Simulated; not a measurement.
**C4H8O2 (charge +1): single-point calculation**

The run: single-point calculation of C4H8O2 (1,3-dioxane), charge +1, multiplicity 2. Method and program: MP2/6-31G, UHF.

The geometry is that of the parent species in another charge or spin state. The geometry comes from this level: PBE0-D4/def2-TZVP.

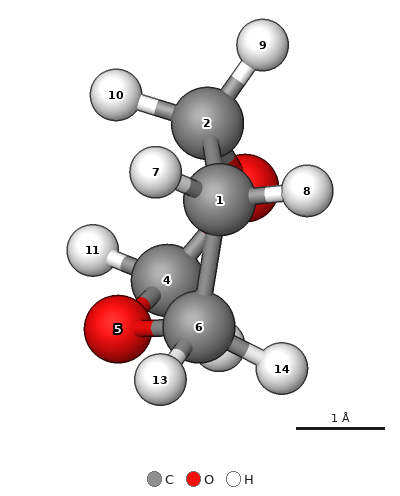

The structure as given in the input (ball-and-stick view, seen at an oblique angle; atoms are numbered from 1 in the order of the input).

### Input
```yaml
basis:
  gaussian: {orbitals: 6-31G}
crystal:
  periodic: [false, false, false]
  atoms:
    - {symbol: C, position_ang: [0.060400, 1.228640, 0.317060]}
    - {symbol: C, position_ang: [-0.651140, 0.640970, -0.900610]}
    - {symbol: O, position_ang: [0.042140, -0.514640, -1.332870]}
    - {symbol: C, position_ang: [-0.076310, -1.551910, -0.400450]}
    - {symbol: O, position_ang: [-0.120960, -1.087780, 0.919380]}
    - {symbol: C, position_ang: [0.685800, 0.063530, 1.082380]}
    - {symbol: H, position_ang: [-0.655940, 1.769700, 0.940910]}
    - {symbol: H, position_ang: [0.838050, 1.935200, 0.015200]}
    - {symbol: H, position_ang: [-0.662310, 1.330640, -1.744760]}
    - {symbol: H, position_ang: [-1.690430, 0.386110, -0.655670]}
    - {symbol: H, position_ang: [-1.006190, -2.118260, -0.548170]}
    - {symbol: H, position_ang: [0.793780, -2.201970, -0.566610]}
    - {symbol: H, position_ang: [0.740390, 0.255580, 2.154050]}
    - {symbol: H, position_ang: [1.702720, -0.135820, 0.720160]}
total_charge: 1
magnetization: {spin_polarized: true, initial_magnetization: 1}
correlation: {method: mp2, frozen_orbitals: {C: 1, H: 0, O: 1}}
```

Launch command:
```bash
dft run in.yaml --threads 1 --pin off --max-ram 3480MiB --events-out events.jsonl --progress --plain --runs-dir runs
```

### The program's output
```
Functional definition: HF
  name "HF"
  exchange = exact_x
  correlation = 0
914 factors; integrals over basis functions are off by at most 1.7e-4 eV
mean field evaluation 1: about -8304.1078 eV, gradient 2.8e1 eV
mean field evaluation 2: about -8304.1121 eV, gradient 2.8e1 eV
mean field evaluation 4: about -8307.9859 eV, gradient 2.9e0 eV
mean field evaluation 8: about -8308.1917 eV, gradient 4.5e-1 eV
mean field evaluation 16: about -8308.2334 eV, gradient 5.7e-2 eV
mean field evaluation 32: about -8308.8349 eV, gradient 2.5e0 eV
mean field evaluation 64: about -8308.5291 eV, gradient 1.9e0 eV
mean field -8308.90953366 eV, -305.3467933808 hartree, gradient 7.9e-6 eV, S^2 0.762882; 9 other end points of the search recorded, 0 dependent functions left out
6 core orbitals not correlated: weight in the atoms' cores, before any rotation towards them, 1.000 or more for the frozen orbitals, at most 0.000 for the correlated occupied ones
reference -8308.90953366 eV, -305.3467933808 hartree; 18, 17 occupied and 46, 47 virtual orbitals, 914 factors
second order -15.26657399 eV of doubles, -0.00000000 eV of singles
Total energy: -8324.17610765 eV, -305.9078296269 hartree
```

### Summary

| quantity | value |
| --- | --- |
| outcome | converged |
| total energy | −305.907830 hartree |
| SCF energy | −305.346793 hartree |
| MP2 energy | −305.907830 hartree |
| correlation energy | −0.561036 hartree |
| basis functions | 70 |
| ⟨S²⟩ | 0.763 |
| SCF solution under orbital rotations | stable |
| hardware | 1 thread of Arm Neoverse V2, 24 GiB of memory available, shared host |
| wall time | 4.8 s |
| peak memory | 0.17 GiB |
